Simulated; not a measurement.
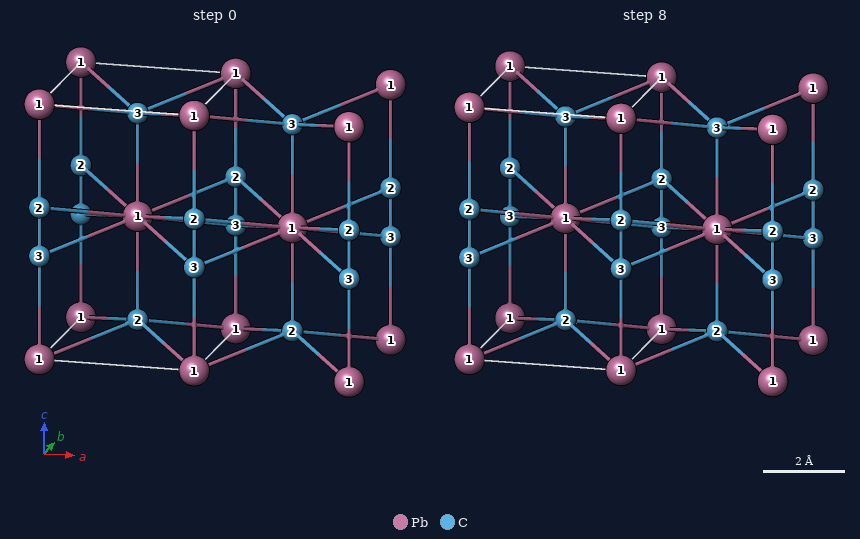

The structure of solid PbC2 (a generated structure, set up in I4/mmm) before (left) and after (right) a relaxation, at one scale.

A ball-and-stick model of the conventional cell (2 times the calculation's cell), repeated 2 × 1 × 1 with one cell outlined, seen slightly off an axis. Lengths and directions refer to the drawn axes.

Case: relaxed at 4 GPa.

Method: DFT LDA, scalar-relativistic, plane waves, PAW.

Input
```yaml
crystal:
  lattice:
    - [-1.9996060931, 1.9996060931, 3.3076046996]
    - [1.9996060931, -1.9996060931, 3.3076046996]
    - [1.9996060931, 1.9996060931, -3.3076046996]
  atoms:
    - { symbol: Pb, position: [0.0, 0.0, 0.0] }
    - { symbol: C, position: [0.5951985598, 0.5951985598, 0.0] }
    - { symbol: C, position: [0.4048014402, 0.4048014402, 0.0] }
basis:
  ecutwfc: 420
kpoints:
  mp_grid: { grid: [10, 10, 10] }
hamiltonian:
  xc: lda
scf:
  occupations: { method: fixed }
output:
  forces: true
  stress: true
  eigenvalues: true
relax:
  adjacent_minimum: "off"
  f_tol: 0.001
  max_steps: 60
  cell: { stress_tol: 0.02, p_target: 4.0 }
```

Q: Summarise the run.

A: The largest moves relative to the cell, 0.007 Å, are those of C2 and C3. C3 goes along −c. Pb stays in place. The drawn cell changes as follows: a = b 3.999 → 3.916 Å (−2.1 %), c 6.615 → 6.534 Å (−1.2 %); the volume changes by −5.3 %. Some distances before and after: Pb1–C2 2.897 → 2.839 Å, Pb1–C2 (another image) 2.678 → 2.638 Å. The space group stays I4/mmm (No. 139). After 5 accepted moves (8 points after the start) the energy has risen by 11.1 meV per atom. With the target pressure of 4 GPa, the enthalpy E + pV changes by −12.3 meV per atom. The largest force component goes from 0.00085 to 0.00011 eV/Å. Pressure: 0.00 GPa at the start and 4.00 GPa at the end. The line search rejected the trial step at point 1 of the run. At 2 points the geometry stayed and the basis and grid were re-selected for the new cell (energy shift of 1.2 meV per atom at most each time). The run took roughly 80 core-seconds on a shared host.
